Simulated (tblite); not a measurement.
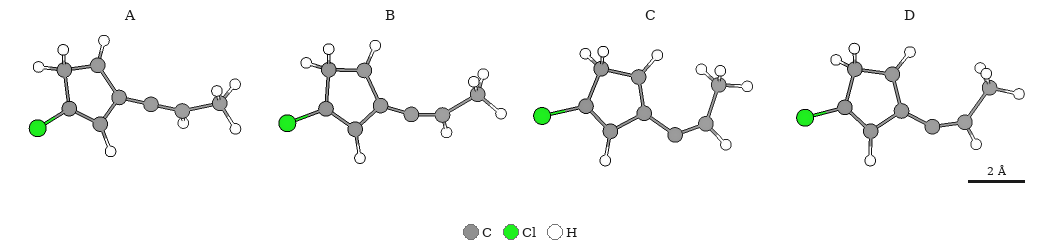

4 geometries from one relaxation of C8H8Cl (multiplicity 2), in shuffled order. The picture is a ball-and-stick view, seen at a tilt.

All numbers below come from tblite 0.8.0, GFN2-xTB geometry optimisation, gas phase. 

**Put them in the order of the run, from the start to the converged end.**

C, D, B, A. They are steps 0, 60, 69, 127, at +100.0 kJ/mol, +56.7 kJ/mol, +23.1 kJ/mol relative to the last. The energy falls by 100.0 kJ/mol in 127 geometry steps. An H atom moves most after the best rigid fit: 2.05 Å. Largest moves by element: H 2.05 Å, C 1.18 Å, Cl 0.96 Å. Among the contacts that change: C–C 1.438 → 1.346 Å, C–C 1.328 → 1.395 Å, C–Cl 1.759 → 1.715 Å, C–H 1.127 → 1.086 Å. Among the angles between lasting bonds that change: C–C–C 128.6° → 177.6°, C–C–H 106.3° → 112.6°, C–C–H 122.9° → 127.6°. Groups turn about C–C by about 60°.

Time and hardware: the GFN2-xTB geometry optimisation behind this (17 atoms in its input) took 1.1 s of wall time on one thread of Arm Neoverse V1, with a peak memory of 0.18 GiB. The host was shared, so the time is rough.
